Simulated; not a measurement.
# CH6BFOSi: molecular dynamics

Aim: follow the molecule's vibrations and see whether its bonds hold. The start is relaxed first. Runs: 100 steps of 0.5 fs at constant energy, with velocities drawn for 1000 K; 40 steps of 3 fs under a Nosé-Hoover thermostat at 100 K; 40 steps of 4 fs at constant energy, with velocities drawn for 200 K. SMILES of the start: BC[SiH](O)F.

All numbers below are computed with an electronic-structure code (RKS PBE/def2-SVP).

## Step 1: The system as given

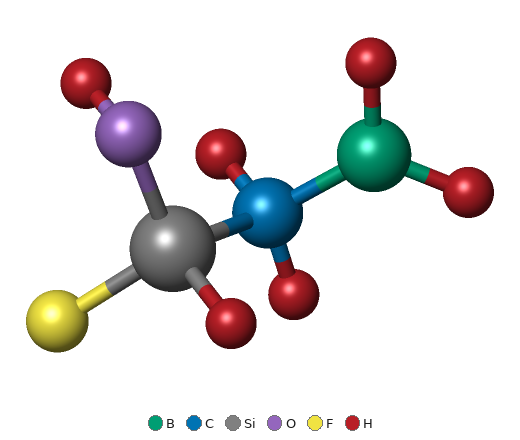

The starting structure, seen from a chosen angle (boron teal, carbon blue, silicon grey, oxygen purple, fluorine yellow, hydrogen red).

Coordinates:

```xyz
11

B    -0.8165    1.0399   -0.9782
C    -0.3616   -0.4003   -0.7371
Si    0.9216   -0.4014    0.5812
O     0.3682    0.1960    2.0632
F     1.5175   -1.9843    0.8030
H    -1.3839    1.7085   -0.1207
H    -0.7170    1.5804   -2.0525
H     0.1103   -0.7907   -1.6799
H    -1.2071   -1.0132   -0.3741
H     2.0764    0.4582    0.2068
H    -0.4425   -0.4500    2.3089
```

## Step 2: Relaxing the start

Contents of input.yaml:

```yaml
crystal:
  periodic: [false, false, false]
  atoms:
    - { symbol: B, position_ang: [-0.8165, 1.0399, -0.9782] }
    - { symbol: C, position_ang: [-0.3616, -0.4003, -0.7371] }
    - { symbol: Si, position_ang: [0.9216, -0.4014, 0.5812] }
    - { symbol: O, position_ang: [0.3682, 0.196, 2.0632] }
    - { symbol: F, position_ang: [1.5175, -1.9843, 0.803] }
    - { symbol: H, position_ang: [-1.3839, 1.7085, -0.1207] }
    - { symbol: H, position_ang: [-0.717, 1.5804, -2.0525] }
    - { symbol: H, position_ang: [0.1103, -0.7907, -1.6799] }
    - { symbol: H, position_ang: [-1.2071, -1.0132, -0.3741] }
    - { symbol: H, position_ang: [2.0764, 0.4582, 0.2068] }
    - { symbol: H, position_ang: [-0.4425, -0.45, 2.3089] }
basis:
  gaussian: { orbitals: def2-SVP }
hamiltonian:
  xc: pbe
relax:
  f_tol: 0.02
  max_steps: 40
scf:
  lower_state_search: "off"
```

Run with:

```console
> dft run input.yaml --threads 2 --pin off --max-ram 3072MiB --backend cpu --events-out ev --progress --plain --runs-dir out
```

Log, cut to the lines that bear on the results:

```text
Warning: RAYON_NUM_THREADS=2 ignored (pool sized by the plan → 2); use --threads N
[...]
Functional definition: PBE
[...]
1147 factors; their error is unknown
[...]
mean field -14435.36760543 eV, -530.4899748559 hartree, gradient 1.6e-6 eV, S^2 0.000000; 0 other end points of the search recorded, 0 dependent functions left out
[...]
reference -14435.36764185 eV, -530.4899761944 hartree; 24, 24 occupied and 80, 80 virtual orbitals, 1147 factors
relax step   1: F+E_penalty+E_count = -14435.36760543 eV  Δ(F+E_penalty+E_count) = +0.000e0 eV  max|allowed force component| = 2.418e0 eV/Å  Δτ_max = 0.0000 Å  (19 SCF iters, accepted)
[...]
relax step   4: F+E_penalty+E_count = -14435.72113621 eV  Δ(F+E_penalty+E_count) = +1.040e-2 eV  max|allowed force component| = 7.244e-1 eV/Å  Δτ_max = 0.2000 Å  (25 SCF iters, rejected (line search))
[...]
relax step   7: F+E_penalty+E_count = -14435.79917089 eV  Δ(F+E_penalty+E_count) = -7.534e-3 eV  max|allowed force component| = 1.556e-1 eV/Å  Δτ_max = 0.1462 Å  (18 SCF iters, accepted)
[...]
relax step  10: F+E_penalty+E_count = -14435.81281650 eV  Δ(F+E_penalty+E_count) = -9.084e-3 eV  max|allowed force component| = 1.850e-1 eV/Å  Δτ_max = 0.0284 Å  (20 SCF iters, accepted)
[...]
relax step  11: F+E_penalty+E_count = -14435.81788767 eV  Δ(F+E_penalty+E_count) = -5.071e-3 eV  max|allowed force component| = 8.551e-2 eV/Å  Δτ_max = 0.0408 Å  (19 SCF iters, accepted)
[...]
relax step  12: F+E_penalty+E_count = -14435.82156229 eV  Δ(F+E_penalty+E_count) = -3.675e-3 eV  max|allowed force component| = 1.102e-1 eV/Å  Δτ_max = 0.0826 Å  (19 SCF iters, accepted)
[...]
1147 factors; their error is unknown
```

## Step 3: More of the same log: start relaxed

Output, continued:

```text
mean field -14435.82840498 eV, -530.5069089270 hartree, gradient 2.9e-6 eV, S^2 0.000000; 0 other end points of the search recorded, 0 dependent functions left out
the calculation of the forces begins
reference -14435.82844124 eV, -530.5069102596 hartree; 24, 24 occupied and 80, 80 virtual orbitals, 1147 factors
relax step  13: F+E_penalty+E_count = -14435.82840498 eV  Δ(F+E_penalty+E_count) = -6.843e-3 eV  max|allowed force component| = 2.074e-1 eV/Å  Δτ_max = 0.1389 Å  (18 SCF iters, accepted)
these checks for a lower state are left out or cut short: stability, starts, cluster_reference, orbital_swaps, neighbouring_geometries, increment
1147 factors; their error is unknown
mean field -14435.83119643 eV, -530.5070115108 hartree, gradient 1.8e-6 eV, S^2 0.000000; 0 other end points of the search recorded, 0 dependent functions left out
the calculation of the forces begins
reference -14435.83123270 eV, -530.5070128438 hartree; 24, 24 occupied and 80, 80 virtual orbitals, 1147 factors
relax step  14: F+E_penalty+E_count = -14435.83119643 eV  Δ(F+E_penalty+E_count) = -2.791e-3 eV  max|allowed force component| = 2.387e-1 eV/Å  Δτ_max = 0.0995 Å  (19 SCF iters, accepted)
these checks for a lower state are left out or cut short: stability, starts, cluster_reference, orbital_swaps, neighbouring_geometries, increment
1147 factors; their error is unknown
mean field -14435.83577904 eV, -530.5071799187 hartree, gradient 1.8e-6 eV, S^2 0.000000; 0 other end points of the search recorded, 0 dependent functions left out
the calculation of the forces begins
reference -14435.83581530 eV, -530.5071812514 hartree; 24, 24 occupied and 80, 80 virtual orbitals, 1147 factors
relax step  15: F+E_penalty+E_count = -14435.83577904 eV  Δ(F+E_penalty+E_count) = -4.583e-3 eV  max|allowed force component| = 1.982e-1 eV/Å  Δτ_max = 0.0680 Å  (19 SCF iters, accepted)
these checks for a lower state are left out or cut short: stability, starts, cluster_reference, orbital_swaps, neighbouring_geometries, increment
1147 factors; their error is unknown
mean field evaluation 128: about -14435.8383 eV, gradient 1.8e-6 eV
mean field -14435.83829973 eV, -530.5072725524 hartree, gradient 1.8e-6 eV, S^2 0.000000; 0 other end points of the search recorded, 0 dependent functions left out
the calculation of the forces begins
reference -14435.83833594 eV, -530.5072738832 hartree; 24, 24 occupied and 80, 80 virtual orbitals, 1147 factors
relax step  16: F+E_penalty+E_count = -14435.83829973 eV  Δ(F+E_penalty+E_count) = -2.521e-3 eV  max|allowed force component| = 1.932e-1 eV/Å  Δτ_max = 0.0337 Å  (21 SCF iters, accepted)
these checks for a lower state are left out or cut short: stability, starts, cluster_reference, orbital_swaps, neighbouring_geometries, increment
1147 factors; their error is unknown
mean field -14435.84065728 eV, -530.5073591909 hartree, gradient 1.9e-6 eV, S^2 0.000000; 0 other end points of the search recorded, 0 dependent functions left out
the calculation of the forces begins
reference -14435.84069341 eV, -530.5073605185 hartree; 24, 24 occupied and 80, 80 virtual orbitals, 1147 factors
relax step  17: F+E_penalty+E_count = -14435.84065728 eV  Δ(F+E_penalty+E_count) = -2.358e-3 eV  max|allowed force component| = 1.209e-1 eV/Å  Δτ_max = 0.0355 Å  (19 SCF iters, accepted)
these checks for a lower state are left out or cut short: stability, starts, cluster_reference, orbital_swaps, neighbouring_geometries, increment
1147 factors; their error is unknown
mean field -14435.84175075 eV, -530.5073993750 hartree, gradient 2.0e-6 eV, S^2 0.000000; 0 other end points of the search recorded, 0 dependent functions left out
the calculation of the forces begins
reference -14435.84178678 eV, -530.5074006991 hartree; 24, 24 occupied and 80, 80 virtual orbitals, 1147 factors
relax step  18: F+E_penalty+E_count = -14435.84175075 eV  Δ(F+E_penalty+E_count) = -1.093e-3 eV  max|allowed force component| = 6.418e-2 eV/Å  Δτ_max = 0.0555 Å  (19 SCF iters, accepted)
these checks for a lower state are left out or cut short: stability, starts, cluster_reference, orbital_swaps, neighbouring_geometries, increment
1147 factors; their error is unknown
mean field -14435.84213123 eV, -530.5074133574 hartree, gradient 2.0e-6 eV, S^2 0.000000; 0 other end points of the search recorded, 0 dependent functions left out
the calculation of the forces begins
reference -14435.84216725 eV, -530.5074146810 hartree; 24, 24 occupied and 80, 80 virtual orbitals, 1147 factors
relax step  19: F+E_penalty+E_count = -14435.84213123 eV  Δ(F+E_penalty+E_count) = -3.805e-4 eV  max|allowed force component| = 4.429e-2 eV/Å  Δτ_max = 0.0223 Å  (20 SCF iters, accepted)
these checks for a lower state are left out or cut short: stability, starts, cluster_reference, orbital_swaps, neighbouring_geometries, increment
1147 factors; their error is unknown
mean field -14435.84245434 eV, -530.5074252314 hartree, gradient 2.0e-6 eV, S^2 0.000000; 0 other end points of the search recorded, 0 dependent functions left out
the calculation of the forces begins
reference -14435.84249038 eV, -530.5074265560 hartree; 24, 24 occupied and 80, 80 virtual orbitals, 1147 factors
relax step  20: F+E_penalty+E_count = -14435.84245434 eV  Δ(F+E_penalty+E_count) = -3.231e-4 eV  max|allowed force component| = 3.358e-2 eV/Å  Δτ_max = 0.0261 Å  (19 SCF iters, accepted)
these checks for a lower state are left out or cut short: stability, starts, cluster_reference, orbital_swaps, neighbouring_geometries, increment
1147 factors; their error is unknown
mean field evaluation 160: about -14435.8425 eV, gradient 3.5e-5 eV
mean field -14435.84252095 eV, -530.5074276794 hartree, gradient 2.0e-6 eV, S^2 0.000000; 0 other end points of the search recorded, 0 dependent functions left out
the calculation of the forces begins
reference -14435.84255703 eV, -530.5074290053 hartree; 24, 24 occupied and 80, 80 virtual orbitals, 1147 factors
relax step  21: F+E_penalty+E_count = -14435.84252095 eV  Δ(F+E_penalty+E_count) = -6.661e-5 eV  max|allowed force component| = 3.660e-2 eV/Å  Δτ_max = 0.0154 Å  (20 SCF iters, accepted)
these checks for a lower state are left out or cut short: stability, starts, cluster_reference, orbital_swaps, neighbouring_geometries, increment
1147 factors; their error is unknown
mean field -14435.84257991 eV, -530.5074298463 hartree, gradient 2.3e-6 eV, S^2 0.000000; 0 other end points of the search recorded, 0 dependent functions left out
the calculation of the forces begins
reference -14435.84261600 eV, -530.5074311725 hartree; 24, 24 occupied and 80, 80 virtual orbitals, 1147 factors
relax step  22: F+E_penalty+E_count = -14435.84257991 eV  Δ(F+E_penalty+E_count) = -5.896e-5 eV  max|allowed force component| = 1.765e-2 eV/Å  Δτ_max = 0.0056 Å  (13 SCF iters, accepted)
Total energy: -14435.84261600 eV, -530.5074311725 hartree
Atom 0 at    -0.972090     0.927106    -0.701103 Å, force     0.006333     0.017647     0.000574 eV/Å
Atom 1 at    -0.312669    -0.454797    -0.920661 Å, force     0.004525    -0.001549    -0.005983 eV/Å
Atom 2 at     0.954371    -0.499143     0.488321 Å, force     0.005595    -0.003796    -0.008084 eV/Å
Atom 3 at     0.546114     0.550794     1.725458 Å, force    -0.006222     0.010464     0.010086 eV/Å
Atom 4 at     1.007629    -2.035485     1.060094 Å, force    -0.002411    -0.008705     0.001172 eV/Å
Atom 5 at    -1.976145     1.031125    -0.016464 Å, force    -0.006741    -0.000876    -0.000702 eV/Å
Atom 6 at    -0.472950     1.944368    -1.147535 Å, force    -0.005290    -0.007524     0.000949 eV/Å
Atom 7 at     0.290272    -0.558869    -1.846614 Å, force     0.001320     0.000146     0.000150 eV/Å
Atom 8 at    -0.972800    -1.334074    -0.778337 Å, force    -0.004393    -0.005633     0.004180 eV/Å
Atom 9 at     2.329982    -0.107059     0.073798 Å, force     0.003097     0.001690    -0.000404 eV/Å
Atom 10 at    -0.356313     0.479133     2.083644 Å, force     0.004188    -0.001863    -0.001940 eV/Å
Dipole moment:    -0.187609    -0.054919    -0.110857 e Å
Checks for a lower state left out: stability, starts, cluster_reference, orbital_swaps, neighbouring_geometries, increment
```

It took 62 s on 2 threads of Arm Neoverse N1, shared host; peak memory 0.17 GiB.

Relaxation path:

| step | energy from step 1 (eV) | largest force component (eV/Å) |
| --- | --- | --- |
| 1 | 0.0000 | 2.4177 |
| 2 | -0.2768 | 1.0647 |
| 3 | -0.3639 | 0.7320 |
| 4x | -0.3535 | 0.7244 |
| 5 | -0.4140 | 0.1133 |
| 6 | -0.4240 | 0.0680 |
| 7 | -0.4316 | 0.1555 |
| 8 | -0.4349 | 0.2103 |
| 9 | -0.4361 | 0.3586 |
| 10 | -0.4452 | 0.1850 |
| 11 | -0.4503 | 0.0855 |
| 12 | -0.4540 | 0.1102 |
| 13 | -0.4608 | 0.2074 |
| 14 | -0.4636 | 0.2387 |
| 15 | -0.4682 | 0.1982 |
| 16 | -0.4707 | 0.1932 |
| 17 | -0.4731 | 0.1209 |
| 18 | -0.4741 | 0.0642 |
| 19 | -0.4745 | 0.0443 |
| 20 | -0.4748 | 0.0336 |
| 21 | -0.4749 | 0.0366 |
| 22 | -0.4750 | 0.0176 |

Step 1 is the start. 1 step was tried and not accepted (marked x).

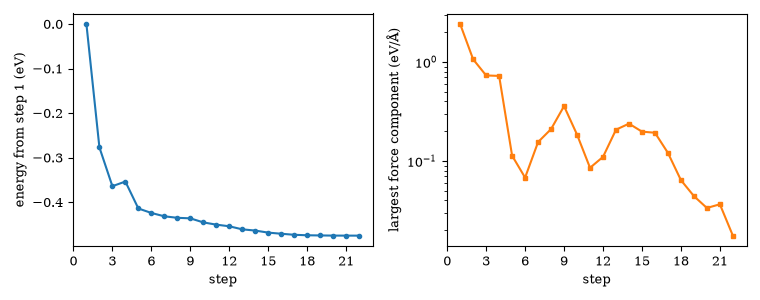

How energy and force went from step to step.

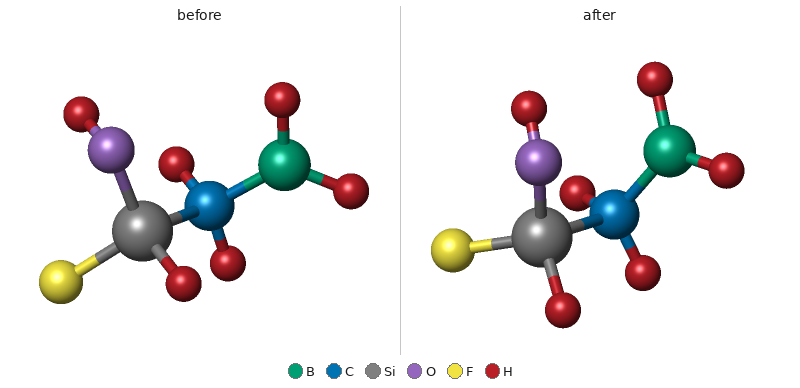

Before and after, at one scale.

After: Bond lengths: B1–C2 1.547 Å, C2–Si3 1.895 Å, Si3–O4 1.673 Å, Si3–F5 1.640 Å, B1–H6 1.220 Å, B1–H7 1.218 Å, C2–H8 1.110 Å, C2–H9 1.109 Å, Si3–H10 1.489 Å, O4–H11 0.974 Å. Angles (14 of 16 angles, heavy atoms first): B1–C2–Si3 101.6°, C2–Si3–O4 111.8°, C2–Si3–F5 107.6°, O4–Si3–F5 109.8°, B1–C2–H8 115.7°, B1–C2–H9 115.9°, Si3–C2–H8 104.8°, Si3–C2–H9 106.5°, C2–B1–H6 120.5°, C2–B1–H7 121.3°, C2–Si3–H10 113.9°, O4–Si3–H10 105.4°, F5–Si3–H10 108.3°, Si3–O4–H11 116.9°.

## Step 4: Run 1

100 steps of 0.5 fs at constant energy, with velocities drawn for 1000 K, from the relaxed start.

Contents of input.yaml:

```yaml
crystal:
  periodic: [false, false, false]
  atoms:
    - { symbol: B, position_ang: [-0.97209, 0.927106, -0.701103] }
    - { symbol: C, position_ang: [-0.312669, -0.454797, -0.920661] }
    - { symbol: Si, position_ang: [0.954371, -0.499143, 0.488321] }
    - { symbol: O, position_ang: [0.546114, 0.550794, 1.725458] }
    - { symbol: F, position_ang: [1.007629, -2.035485, 1.060094] }
    - { symbol: H, position_ang: [-1.976145, 1.031125, -0.016464] }
    - { symbol: H, position_ang: [-0.47295, 1.944368, -1.147535] }
    - { symbol: H, position_ang: [0.290272, -0.558869, -1.846614] }
    - { symbol: H, position_ang: [-0.9728, -1.334074, -0.778337] }
    - { symbol: H, position_ang: [2.329982, -0.107059, 0.073798] }
    - { symbol: H, position_ang: [-0.356313, 0.479133, 2.083644] }
basis:
  gaussian: { orbitals: def2-SVP }
hamiltonian:
  xc: pbe
md:
  timestep: 0.5
  n_steps: 100
  ensemble: nve
  temperature: 1000.0
  initial_velocities: maxwell_boltzmann
  seed: 682972
scf:
  lower_state_search: "off"
```

Run with:

```console
> dft run input.yaml --threads 2 --pin off --max-ram 3072MiB --backend cpu --events-out ev --progress --plain --runs-dir out
```

Log, cut to the lines that bear on the results:

```text
Warning: RAYON_NUM_THREADS=2 ignored (pool sized by the plan → 2); use --threads N
[...]
Functional definition: PBE
[...]
1147 factors; their error is unknown
[...]
mean field -14435.84255374 eV, -530.5074288844 hartree, gradient 2.0e-6 eV, S^2 0.000000; 0 other end points of the search recorded, 0 dependent functions left out
[...]
reference -14435.84258969 eV, -530.5074302055 hartree; 24, 24 occupied and 80, 80 virtual orbitals, 1147 factors
md step     0: t =     0.00 fs  T =  1000.0 K  F+E_penalty+E_count = -14435.84255374 eV  E_kin = 1.163340 eV  conserved = -14434.67921375 eV  (19 SCF iters)
[...]
md step    12: t =     6.00 fs  T =   567.8 K  F+E_penalty+E_count = -14435.33709851 eV  E_kin = 0.660601 eV  conserved = -14434.67649790 eV  (20 SCF iters)
[...]
md step    24: t =    12.00 fs  T =   453.4 K  F+E_penalty+E_count = -14435.20398801 eV  E_kin = 0.527476 eV  conserved = -14434.67651192 eV  (22 SCF iters)
[...]
md step    36: t =    18.00 fs  T =   469.6 K  F+E_penalty+E_count = -14435.22166938 eV  E_kin = 0.546262 eV  conserved = -14434.67540702 eV  (22 SCF iters)
[...]
md step    47: t =    23.50 fs  T =   558.0 K  F+E_penalty+E_count = -14435.32405867 eV  E_kin = 0.649187 eV  conserved = -14434.67487201 eV  (21 SCF iters)
md step    48: t =    24.00 fs  T =   512.2 K  F+E_penalty+E_count = -14435.26880065 eV  E_kin = 0.595835 eV  conserved = -14434.67296550 eV  (22 SCF iters)
```

## Step 5: More of the same log: dynamics from the start

Output, continued, cut to the lines that bear on the results:

```text
md step    49: t =    24.50 fs  T =   495.0 K  F+E_penalty+E_count = -14435.24798536 eV  E_kin = 0.575819 eV  conserved = -14434.67216612 eV  (22 SCF iters)
[...]
md step    62: t =    31.00 fs  T =   375.7 K  F+E_penalty+E_count = -14435.10992136 eV  E_kin = 0.437027 eV  conserved = -14434.67289391 eV  (21 SCF iters)
[...]
md step    75: t =    37.50 fs  T =   550.5 K  F+E_penalty+E_count = -14435.31777115 eV  E_kin = 0.640366 eV  conserved = -14434.67740503 eV  (20 SCF iters)
[...]
md step    88: t =    44.00 fs  T =   672.1 K  F+E_penalty+E_count = -14435.45993856 eV  E_kin = 0.781934 eV  conserved = -14434.67800423 eV  (21 SCF iters)
[...]
md step    99: t =    49.50 fs  T =   617.4 K  F+E_penalty+E_count = -14435.39553140 eV  E_kin = 0.718286 eV  conserved = -14434.67724572 eV  (21 SCF iters)
[...]
Atom 2 at     0.921266    -0.493966     0.460097 Å, force    -0.199825     0.999606     2.026790 eV/Å
Atom 3 at     0.438495     0.545192     1.797514 Å, force     0.550104    -1.011973    -1.420867 eV/Å
Atom 4 at     1.128333    -2.044051     0.986951 Å, force     0.203970     0.437637    -0.077499 eV/Å
Atom 5 at    -1.790190     1.573704    -0.359921 Å, force     0.142653    -0.971027     0.102572 eV/Å
Atom 6 at    -0.037506     1.900121    -1.047371 Å, force     0.683523    -0.311880    -0.426113 eV/Å
Atom 7 at     0.067160    -1.026688    -1.662125 Å, force    -0.351485     0.569396     0.323846 eV/Å
Atom 8 at    -1.253361    -1.254778    -0.369539 Å, force     0.840523     0.912534    -0.659351 eV/Å
Atom 9 at     2.180432     0.153191    -0.024192 Å, force     0.033855    -0.394674     0.066939 eV/Å
Atom 10 at    -0.526340     0.564956     1.928582 Å, force    -0.053634    -0.115343     0.091442 eV/Å
Dipole moment:    -0.201722    -0.116185    -0.227906 e Å
Checks for a lower state left out: stability, starts, cluster_reference, orbital_swaps, neighbouring_geometries, increment
```

Wall time 3.1 min (2 threads of Arm Neoverse N1, shared host); peak memory 0.14 GiB.

## Step 6: Frames and traces

One step in 4; energies are changes from step 0:

| time (fs) | T (K) | potential energy change (meV/atom) | total energy change (meV/atom) |
| --- | --- | --- | --- |
| 0.0 | 1000 | 0.0 | 0.00 |
| 2.0 | 702 | 32.1 | 0.57 |
| 4.0 | 639 | 38.5 | 0.32 |
| 6.0 | 568 | 46.0 | 0.25 |
| 8.0 | 265 | 78.4 | 0.64 |
| 10.0 | 404 | 63.3 | 0.29 |
| 12.0 | 453 | 58.1 | 0.25 |
| 14.0 | 357 | 68.6 | 0.56 |
| 16.0 | 560 | 46.7 | 0.22 |
| 18.0 | 470 | 56.4 | 0.35 |
| 20.0 | 388 | 65.3 | 0.61 |
| 22.0 | 634 | 38.8 | 0.11 |
| 24.0 | 512 | 52.2 | 0.57 |
| 26.0 | 626 | 39.8 | 0.27 |
| 28.0 | 646 | 37.7 | 0.23 |
| 30.0 | 383 | 65.8 | 0.60 |
| 32.0 | 474 | 56.0 | 0.28 |
| 34.0 | 435 | 60.0 | 0.22 |
| 36.0 | 300 | 74.7 | 0.64 |
| 38.0 | 604 | 42.0 | 0.15 |
| 40.0 | 538 | 49.2 | 0.37 |
| 42.0 | 476 | 56.0 | 0.56 |
| 44.0 | 672 | 34.8 | 0.11 |
| 46.0 | 429 | 60.9 | 0.51 |
| 48.0 | 447 | 58.8 | 0.39 |
| 50.0 | 621 | 40.3 | 0.22 |

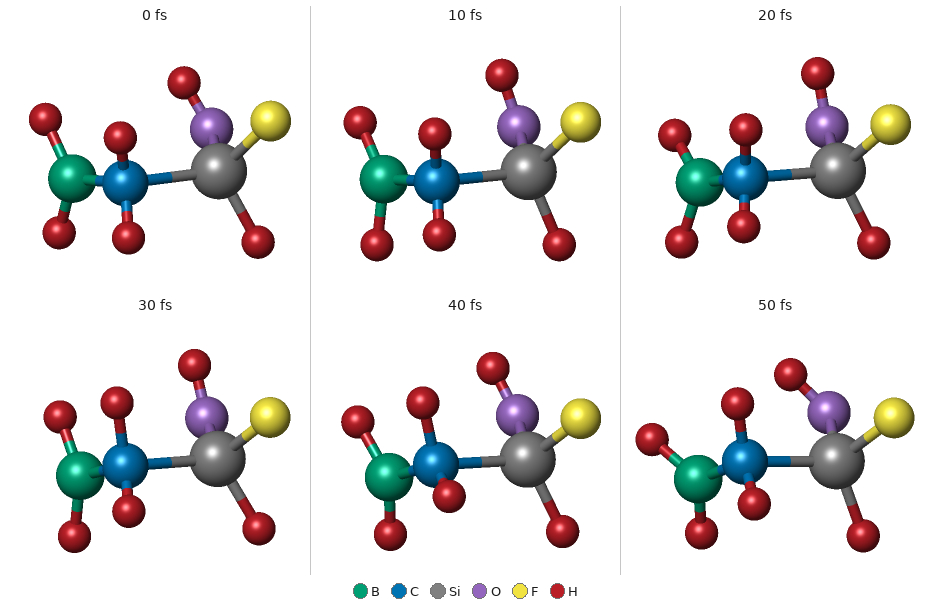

Six frames of the run, seen from a free direction. Sticks join atoms within a bonding distance in each frame.

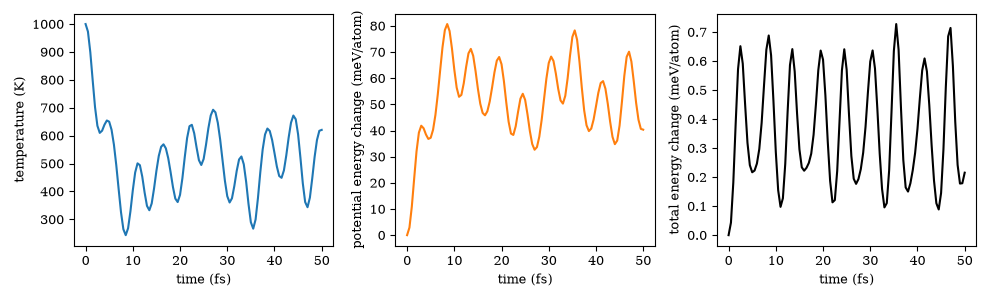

Traces against time; each panel has its own scale.

(Part 1 of 2 ends here.)
